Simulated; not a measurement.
# The band structure of InSe

A single layer of InSe with a hexagonal cell, 5.4 Å from its lowest to its highest nuclei, with a = 3.952 Å in the plane. These bands were computed with PBEsol (a plane-wave cutoff of 420 eV and 6 × 6 × 1 k-points). Dots are the computed points. Zero is the top of the valence band.

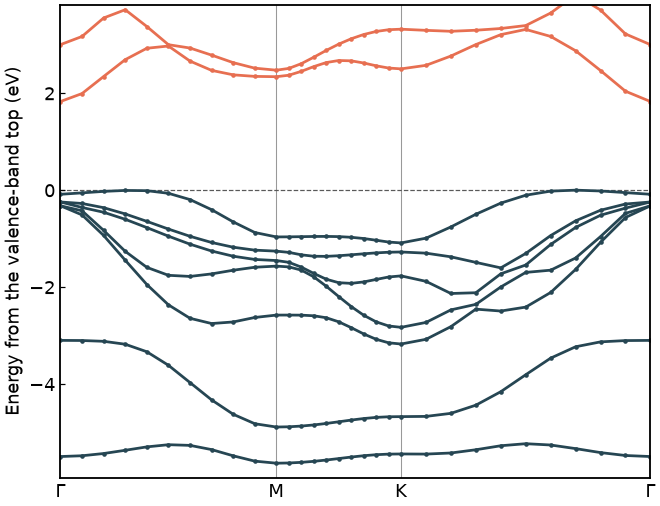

## Read from the plot

1. Where on the path is the highest filled state?
2. Where is the bottom of the conduction band?
3. Is the gap on this path direct, and how large is it?

## Answers

1. Between Γ and K (about 30 % of the way from Γ). Another maximum, between Γ and M (about 30 % of the way from Γ), lies only 6 meV lower.
2. At Γ.
3. Indirect, 1.83 eV; the smallest vertical gap is 1.91 eV.

PBEsol as a rule gives too small a gap, so the measured one is probably larger. Spin–orbit coupling is left out.

The run (SCF and bands, PBEsol, InSe, 4 atoms, k-mesh 6×6×1, cutoff 420 eV) took 12 s on 4 threads of Arm Neoverse V1, shared host.
